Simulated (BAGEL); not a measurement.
**HF/aug-cc-pVDZ (density fitting with qzvpp-jkfit) run of SiHClO (SMILES O[Si]Cl)**

What is the electronic atomisation energy of SiHClO at HF/aug-cc-pVDZ (density fitting with qzvpp-jkfit)? 

Program for the calculation: BAGEL 1.2.2.

19 further runs of the same task are left out: 1 that didn't finish, 18 set aside as unsound or not needed.

**1. The molecule**

SiHClO has 4 atoms, charge 0, and is taken as a singlet. SMILES: `O[Si]Cl`. The coordinates come from a PBE0-D4/def2-TZVP relaxation.

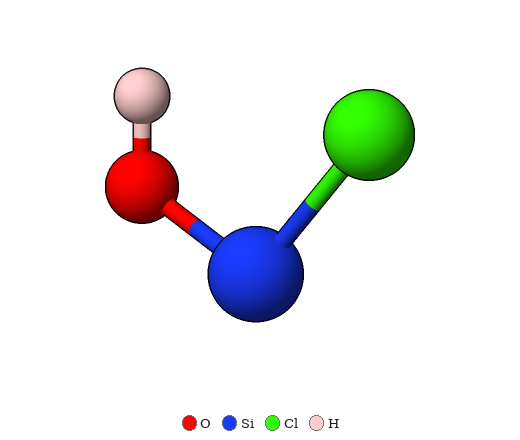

The structure, seen from a chosen angle (oxygen red, silicon blue, chlorine green, hydrogen pink).

**2. The energy at HF/aug-cc-pVDZ (density fitting with qzvpp-jkfit)**

calc.json

```json
{ "bagel" : [

{
  "title" : "molecule",
  "basis" : "aug-cc-pvdz.json",
  "df_basis" : "qzvpp-jkfit",
  "angstrom" : "true",
  "geometry" : [
    { "atom" : "O", "xyz" : [      -0.911800,       0.450200,      -0.308700 ] },
    { "atom" : "Si", "xyz" : [      -0.434200,      -0.789700,       0.647000 ] },
    { "atom" : "Cl", "xyz" : [       1.662300,      -0.701000,       0.421400 ] },
    { "atom" : "H", "xyz" : [      -0.260800,       0.980400,      -0.780000 ] }
  ]
},

{ "title" : "hf" },

{ "title" : "print", "file" : "orbitals.molden", "orbitals" : "true" }

]}
```

The basis set aug-cc-pVDZ is read from a file made from the Basis Set Exchange's data (not shown).

Started as:

```bash
$ BAGEL_NUM_THREADS=1 BAGEL calc.json > calc.out
```

The log of the run:

```text
* using 1 threads per process

  ===============================================================
  ===============================================================

  *** Geometry ***

  { "atom" : "O", "xyz" : [     -1.723052,      0.850755,     -0.583358 ] },
  { "atom" : "Si", "xyz" : [     -0.820519,     -1.492317,      1.222653 ] },
  { "atom" : "Cl", "xyz" : [      3.141292,     -1.324698,      0.796331 ] },
  { "atom" : "H", "xyz" : [     -0.492841,      1.852687,     -1.473986 ] },

  Number of auxiliary basis functions:      351

  Since a DF basis is specified, we compute 2- and 3-index integrals:
    o Being stored without compression. Storage requirement is 0.021 GB

  Number of basis functions:       86
  Number of electrons      :       40

    * METHOD: MOLECULE                             0.12

  *** RHF ***

  === Nuclear Repulsion ===
   131.4278282395

      * DIIS with orbital gradients will be used.

  === RHF iteration (aug-cc-pvdz.json) ===
      0       -823.69878508          0.01979784           0.04
      1       -823.85135765          0.01655694           0.04
      2       -823.96135902          0.00192332           0.04
[... 10 lines of this table left out ...]
     13       -823.96459981          0.00000001           0.04
    * SCF iteration converged.

    * Permanent dipole moment:
           (    0.119479,    -0.274211,     0.209993) a.u.

    * METHOD: HF                                   0.64

    * METHOD: PRINT                                0.02

  ===============================================================
```

Wall time 0.95 s (1 thread of Arm Neoverse V1, shared host).

**3. The Cl atom at the same level**

hf.json

```json
{ "bagel": [

{
  "title": "molecule",
  "basis": "aug-cc-pvdz.json",
  "df_basis": "qzvpp-jkfit",
  "angstrom": true,
  "geometry": [
    { "atom": "Cl", "xyz": [    0.000000,    0.000000,    0.000000 ] }
  ]
},
{
  "title": "uhf",
  "nopen": 1
},
{
  "title": "print",
  "file": "orbitals.molden",
  "orbitals": true
}

]}
```

The basis set aug-cc-pVDZ is read from a file made from the Basis Set Exchange's data (not shown).

Run the same way, it converges to -459.47278 Eh (log not shown).

**4. The H atom at the same level**

job.json

```json
{ "bagel" : [

{
  "title" : "molecule",
  "basis" : "aug-cc-pvdz.json",
  "df_basis" : "qzvpp-jkfit",
  "angstrom" : "true",
  "geometry" : [
    { "atom" : "H", "xyz" : [       0.000000,       0.000000,       0.000000 ] }
  ]
},

{ "title" : "uhf", "nopen" : 1 },

{ "title" : "print", "file" : "orbitals.molden", "orbitals" : "true" }

]}
```

The basis set aug-cc-pVDZ is read from a file made from the Basis Set Exchange's data (not shown).

Run the same way, it converges to -0.49933 Eh (log not shown).

**5. The O atom**

hf.json

```json
{ "bagel": [

{
  "title": "molecule",
  "basis": "aug-cc-pvdz.json",
  "df_basis": "qzvpp-jkfit",
  "angstrom": "true",
  "geometry": [
    { "atom": "O", "xyz": [    0.000000,    0.000000,    0.000000 ] }
  ]
},
{ "title": "uhf", "nopen": 2 },
{ "title": "print", "file": "orbitals.molden", "orbitals": "true" }

]}
```

The basis set aug-cc-pVDZ is read from a file made from the Basis Set Exchange's data (not shown).

Run the same way, it converges to -74.79659 Eh (log not shown).

**6. The Si atom**

input.json

```json
{ "bagel" : [

{
  "title" : "molecule",
  "basis" : "aug-cc-pvdz.json",
  "df_basis" : "qzvpp-jkfit",
  "angstrom" : "true",
  "geometry" : [
    { "atom" : "Si", "xyz" : [       0.000000,       0.000000,       0.000000 ] }
  ]
},

{ "title" : "uhf", "charge" : 0, "nopen" : 2 },

{ "title" : "print", "file" : "orbitals.molden", "orbitals" : "true" }

]}
```

The basis set aug-cc-pVDZ is read from a file made from the Basis Set Exchange's data (not shown).

Run the same way, it converges to -288.85094 Eh (log not shown).

**7. Summary of results**

Level: HF/aug-cc-pVDZ (density fitting with qzvpp-jkfit).

| quantity | value |
| --- | --- |
| molecule: total energy | -823.96460 Eh |
| molecule: dipole moment | 0.93 D |
| molecule: HOMO energy | -10.17 eV |
| molecule: LUMO energy | 0.71 eV |
| molecule: HOMO–LUMO gap | 10.88 eV |
| Cl atom: total energy | -459.47278 Eh |
| Cl atom: dipole moment | 0.00 D |
| Cl atom: ⟨S²⟩ | 0.757 |
| H atom: total energy | -0.49933 Eh |
| H atom: dipole moment | 0.00 D |
| H atom: ⟨S²⟩ | 0.750 |
| O atom: total energy | -74.79659 Eh |
| O atom: dipole moment | 0.00 D |
| O atom: ⟨S²⟩ | 2.008 |
| Si atom: total energy | -288.85094 Eh |
| Si atom: dipole moment | 0.00 D |
| Si atom: ⟨S²⟩ | 2.014 |
| electronic atomisation energy | 9.387 eV |

**Reading.** Taking the molecule apart into free atoms costs 9.39 eV (906 kJ/mol), before zero-point energy and without spin-orbit coupling. Hartree–Fock lacks the correlation of the bonding pairs, which as a rule makes this value much too low; in minimal bases other errors can mask that.
